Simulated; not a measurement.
# CH₆BGeNS: what the fields show

Input file:

```
crystal:
  periodic: [false, false, false]
  atoms:
    - {symbol: B, position_ang: [-0.391880, -0.081694, 1.212095]}
    - {symbol: C, position_ang: [0.964429, 0.540983, 1.017843]}
    - {symbol: N, position_ang: [2.004062, 1.025607, 0.830205]}
    - {symbol: Ge, position_ang: [-0.691091, -0.962265, -0.661373]}
    - {symbol: S, position_ang: [-0.153424, 0.435221, -2.343514]}
    - {symbol: H, position_ang: [-0.359849, -0.944615, 2.051421]}
    - {symbol: H, position_ang: [-1.214181, 0.785573, 1.365427]}
    - {symbol: H, position_ang: [2.793528, 1.288596, 0.277862]}
    - {symbol: H, position_ang: [-2.156872, -1.405128, -0.845040]}
    - {symbol: H, position_ang: [0.225376, -2.166252, -0.963580]}
    - {symbol: H, position_ang: [-0.954699, 1.426975, -1.920747]}
basis:
  gaussian: {orbitals: def2-TZVPP}
hamiltonian: {xc: pbe0, dispersion: d4}
output: {orbitals: {seedname: orbitals}}
```

Run with:

```sh
dft run in.yaml --threads 4 --pin off --events-out ev --progress --plain --max-ram 10444MiB
```

Geometry: PBE0-D4/def2-TZVP.

Method: RKS PBE0-D4/def2-TZVPP.

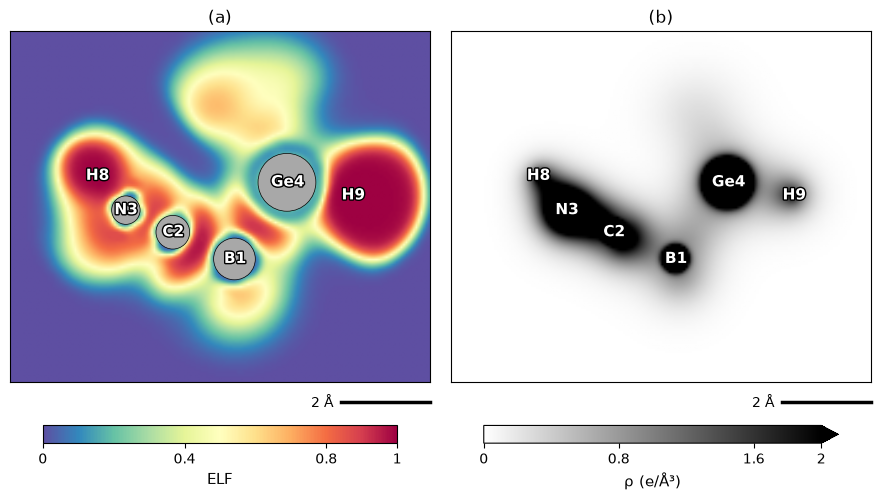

Figure 1. (a) ELF; (b) total electron density on the plane of atoms C2, N3 and H8. Grey discs cover the atomic cores in the ELF map.

> Describe what can be read from this map.

- The plane passes through B, C, N, Ge and H nuclei.
- C–N (1.16 Å): ρ is about 3.5 e/Å³ halfway; the ELF peaks at about 0.85 between the atoms: a short, multiple covalent bond.
- C–B (1.51 Å): ρ at the midpoint is about 1.5 e/Å³; the ELF peaks at about 0.95 between the atoms (a covalent bond).
- Ge–B (2.09 Å): ρ is about 0.68 e/Å³ halfway; the ELF peaks at about 0.90 between the atoms; a shared electron pair.
- N–H (1.00 Å): ρ is about 3 e/Å³ halfway; the ELF climbs to about 1 towards the hydrogen, as it does in any bond to H (a covalent bond by its length).
- The ELF also peaks beside N3, away from the bonds: lone-pair regions.

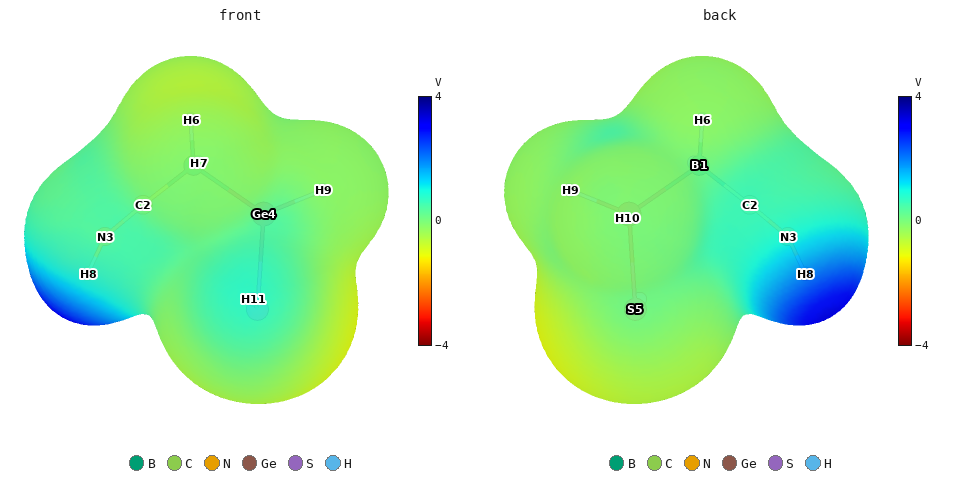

Figure 2. The electrostatic potential painted on the density surface at 0.001 e/bohr³, seen from the front and from behind; red is negative and blue positive.

> Describe the electrostatic potential map.

The most negative region (about −1.0 V) lies over S5, the most positive (about +3.1 V) over H8.

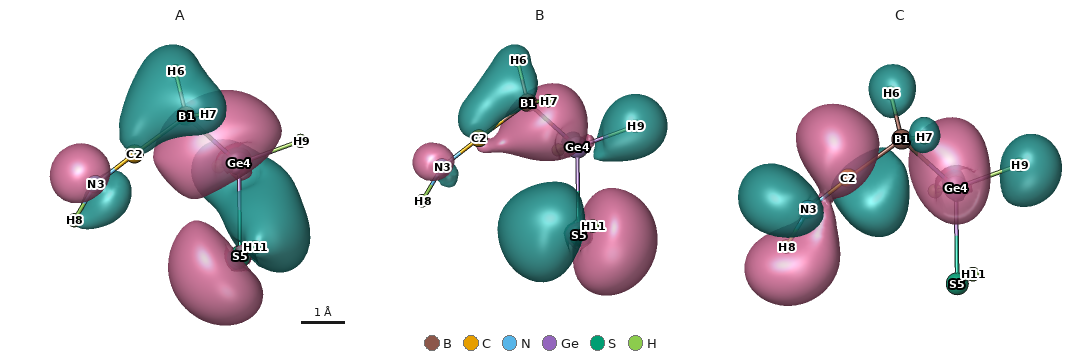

Figure 3. Three frontier orbitals at ±0.08 Å⁻³ᐟ² (teal and pink are the two phases), in no order.

> Which picture is the HOMO−1, the HOMO and the LUMO?

A is the HOMO−1 (−7.87 eV). By Hirshfeld shares it lies mainly on S5 (about 35 %), Ge4 (about 25 %), B1 (about 15 %) and N3 (about 5 %). B is the HOMO (−6.79 eV). It lies mainly on S5 (about 65 %), Ge4 (about 10 %) and B1 (about 10 %). C is the LUMO (−1.29 eV). Its weight (Hirshfeld) is mainly on C2 (about 35 %), N3 (about 25 %), Ge4 (about 15 %), H8 (about 10 %) and B1 (about 10 %).

> What is the HOMO–LUMO gap?

5.50 eV between the orbital energies.

Cost: the PBE0-D4/def2-TZVPP single point behind this (11 atoms in its input) took 4 s (wall time) on 4 threads of Arm Neoverse V2. The host was shared, and the program was a development build.
